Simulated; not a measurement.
# Calculations on BH₂F and related structures

### Relaxation

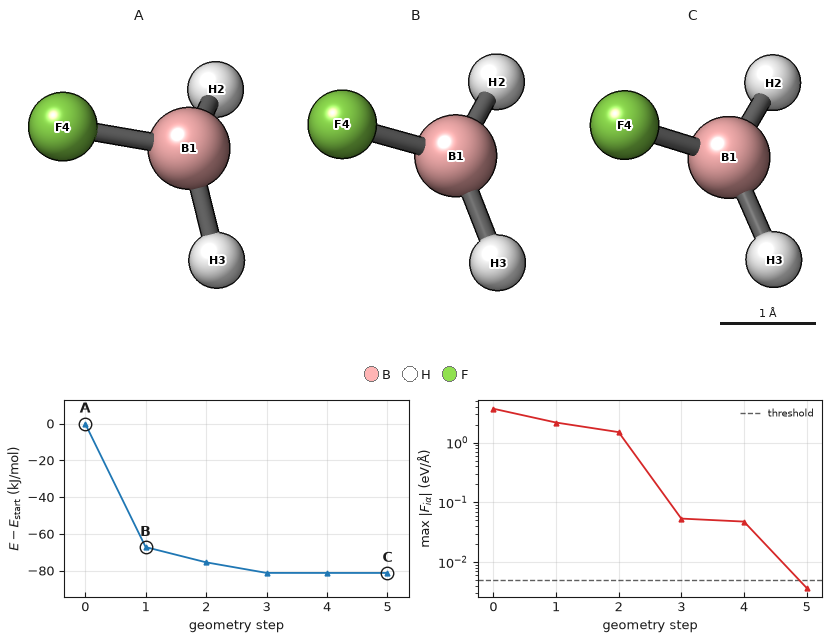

Frames of a relaxation of BH₂F, marked on the history of the run. A ball-and-stick model, seen at a tilt.

It is one of the separated products of a reaction.

Method: RKS PBE0-D4/def2-TZVP.

Input file:
```yaml
crystal:
  periodic: [false, false, false]
  atoms:
    - {symbol: B, position_ang: [-1.295532, -0.376600, -0.635672]}
    - {symbol: H, position_ang: [-0.940269, 0.249887, -1.619183]}
    - {symbol: H, position_ang: [-2.158667, -1.203685, -0.856317]}
    - {symbol: F, position_ang: [-1.596112, 0.458964, 0.464880]}
basis:
  gaussian: {orbitals: def2-TZVP}
hamiltonian: {xc: pbe0, dispersion: d4}
relax: {f_tol: 0.005, max_steps: 200}
```

Run as
```bash
dft run in.yaml --threads 4 --pin off --events-out ev --progress --plain --max-ram 9574MiB
```

Question: What happens along the run?

Answer: B1 moves most after the best rigid fit: 0.25 Å. By element the largest moves are B 0.25 Å, H 0.10 Å, F 0.09 Å. Near-neighbour distances that change, for instance: B1–F4 1.414 → 1.317 Å, B1–H2 1.219 → 1.197 Å. Among the angles between lasting bonds that change: H2–B1–H3 114.2° → 124.3°, H2–B1–F4 112.7° → 117.8°. Over 5 geometry steps the energy falls by 81.2 kJ/mol. The largest force component goes from 3.7 to 0.0037 eV/Å. From step 0 to 1: B1 moves most (0.20 Å), energy −67.1 kJ/mol. From step 1 to 5: F4 moves most (0.06 Å), energy −14.1 kJ/mol.

```json
{"step": "0", "E − E(0), kJ/mol": "0.00", "largest force component, eV/Å": "3.7051"}
{"step": "1", "E − E(0), kJ/mol": "-67.14", "largest force component, eV/Å": "2.1753"}
{"step": "2", "E − E(0), kJ/mol": "-75.43", "largest force component, eV/Å": "1.5029"}
{"step": "3", "E − E(0), kJ/mol": "-81.19", "largest force component, eV/Å": "0.0536"}
{"step": "4", "E − E(0), kJ/mol": "-81.20", "largest force component, eV/Å": "0.0478"}
{"step": "5", "E − E(0), kJ/mol": "-81.21", "largest force component, eV/Å": "0.0037"}
```

### Relaxation

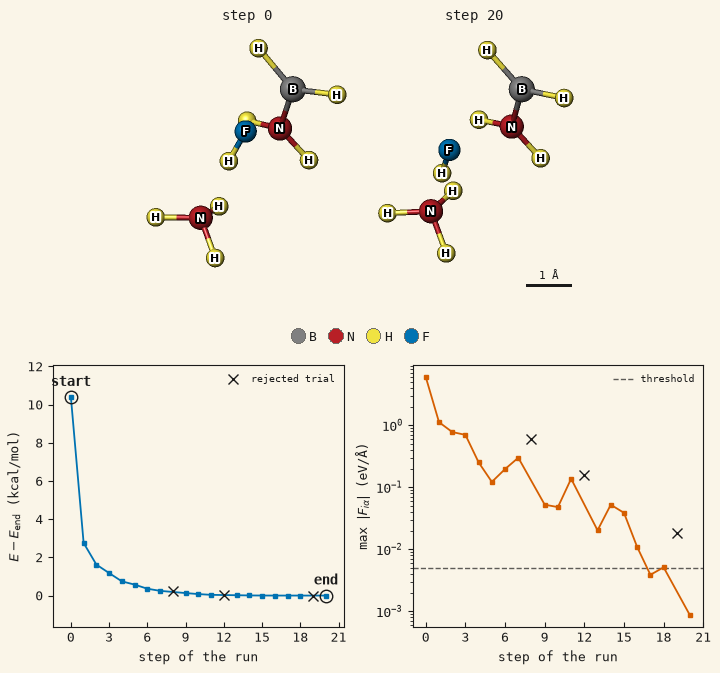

First and last geometry of a relaxation of BN₂H₈F (started from a transition state, displaced along its imaginary mode), with the history of the run. Style: ball-and-stick. Shown from a free direction.

The calculation used RKS PBE0-D4/def2-TZVP. Set-up: force threshold 0.005 eV/Å; at most 200 steps.

> Did the run converge, and what did it change?

It converged. The F atom moves most after the best rigid fit: 1.24 Å. By element the largest moves are F 1.24 Å, H 0.76 Å, N 0.37 Å, B 0.27 Å. Near-neighbour distances that change, for instance: F–H 0.864 → 0.963 Å, B–H 1.224 → 1.195 Å, H–N 0.990 → 1.016 Å, B–N 1.371 → 1.394 Å. Among the angles between lasting bonds that change: H–N–H 111.1° → 108.3°, H–N–H 110.4° → 108.0°. The energy falls by 10.4 kcal/mol in 17 accepted moves (20 points after the start). Largest force component: 5.9 eV/Å at the start, 0.00086 eV/Å at the end. The line search rejected the trial steps at points 8, 12, 19 of the run, counted from 0. The forces were under the threshold at step 17 (counted from 0), but the run went on from there.

### Reaction

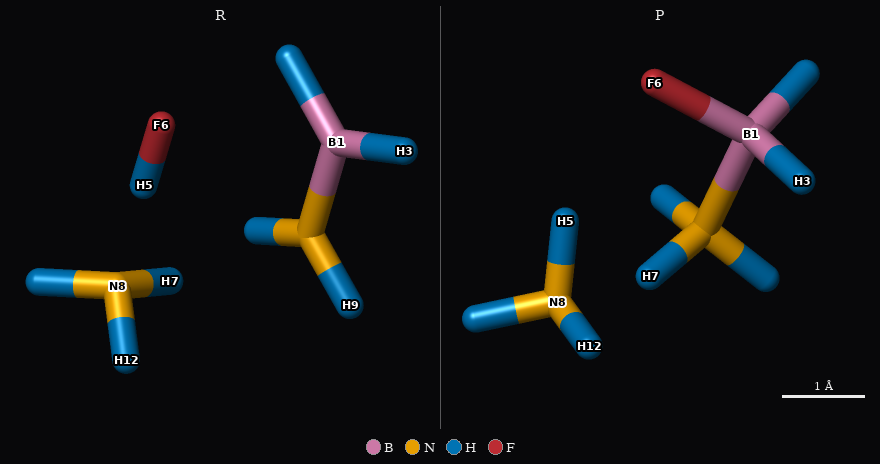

Reactant (R) and product (P) of one elementary step of BN2H8F. A stick model, seen from a free direction.

Stationary points at PBE0-D4/def2-TZVP, single-point energies with CCSD(T)/CBS (def2-TZVPP where no basis is named). The energies are electronic, without zero-point or thermal terms, and both ends are the minima reached downhill from the saddle, with any fragments still in contact. CCSD(T)/CBS stands for a frozen-core estimate: MP2 correlation extrapolated from def2-TZVPP and def2-QZVPP, CCSD(T) minus MP2 from the smaller set.

R:
```xyz
12

B    -1.2348   -1.1076   -0.7675
N    -0.0271   -1.7725   -0.5642
H    -1.4069   -0.5318   -1.7996
H    -2.0537   -1.1269    0.1021
H    -0.2507    2.0894    0.5128
F    -1.0497    2.6020    0.3518
H     0.8976    0.2408    0.4041
N     1.0851    1.1720    0.7635
H     0.6758   -1.8598   -1.2795
H     0.1552   -2.3400    0.2470
H     1.3132    1.0933    1.7466
H     1.8961    1.5411    0.2831
```

P:
```xyz
12

B    -1.2918   -0.3957   -0.6316
N     0.0535   -1.1897   -0.1645
H    -0.9565    0.2500   -1.6096
H    -2.1391   -1.2379   -0.8567
H     0.2739    1.4986    0.7853
F    -1.6020    0.4199    0.4812
H     0.7454   -0.4755    0.1371
N     1.2612    1.2786    0.6753
H     0.4360   -1.7413   -0.9244
H    -0.1398   -1.8096    0.6156
H     1.7322    1.5159    1.5393
H     1.6271    1.8866   -0.0470
```

Question: Predict the saddle point between them and the barrier.

Answer: Counted by bonded pieces, R holds BH₄N + HF + NH₃ and P holds BH₅NF + NH₃. From R over the saddle to P, bonds form: B1–F6 (3.88 → 1.83 → 1.41 Å), N2–H7 (2.42 → 2.08 → 1.04 Å), H5–N8 (1.64 → 1.35 → 1.02 Å). Bonds break: H5–F6 (0.96 → 1.07 → 2.19 Å), H7–N8 (1.02 → 1.03 → 1.91 Å). The saddle has one imaginary mode, 245i cm⁻¹. With CCSD(T)/CBS the barrier is 32.0 kJ/mol from R and 109.7 kJ/mol from P, and P lies 77.6 kJ/mol below R. By Pauling bond orders of the changing bonds the saddle lies closer to R, the higher end, as Hammond's postulate suggests.

Saddle geometry:

```xyz
12

B    -1.2725   -0.6010   -0.6433
N     0.0158   -1.2596   -0.3932
H    -1.5206   -0.3343   -1.7879
H    -2.1698   -0.8952    0.0993
H    -0.1062    1.2573    0.3399
F    -1.0865    1.1244   -0.0704
H     1.2429    0.1597    0.4998
N     1.1683    1.1455    0.7833
H     0.5470   -1.5385   -1.2035
H     0.0202   -1.9976    0.2935
H     1.3017    1.2350    1.7822
H     1.8599    1.7043    0.3003
```

The saddle point in the same view, with dashed sticks for the bonds that form or break:

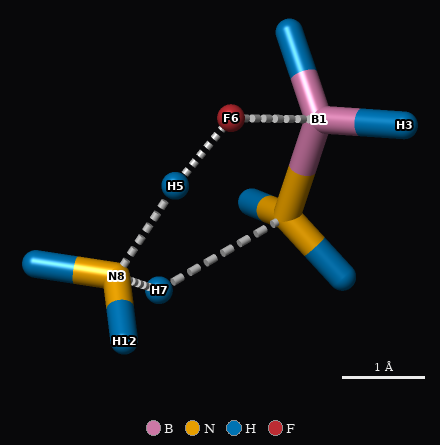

Wall times, where recorded: PBE0-D4/def2-TZVP relaxation (4 atoms), 1.6 s; PBE0-D4/def2-TZVP (12 atoms), 34 s; PBE0-D4/def2-TZVP vibrational analysis (3 runs, 12 atoms), 75 to 86 s each. They ran on 4 threads of Arm Neoverse V2. The times give a sense of scale, and aren't a controlled comparison. The hosts were shared, and the program was a development build.
